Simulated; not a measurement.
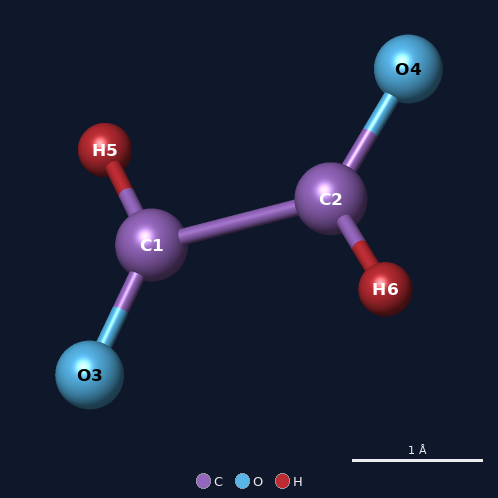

(Drawn from a calculation with the program.)

The atoms are numbered. The species has charge +1 and is a spin doublet. Geometry: a fixed input geometry, not necessarily a minimum.

List the bonds and their lengths.

```json
{"bond": "C1–C2", "length (Å)": "1.595"}
{"bond": "C1–O3", "length (Å)": "1.159"}
{"bond": "C1–H5", "length (Å)": "1.094"}
{"bond": "C2–O4", "length (Å)": "1.192"}
{"bond": "C2–H6", "length (Å)": "1.104"}
```
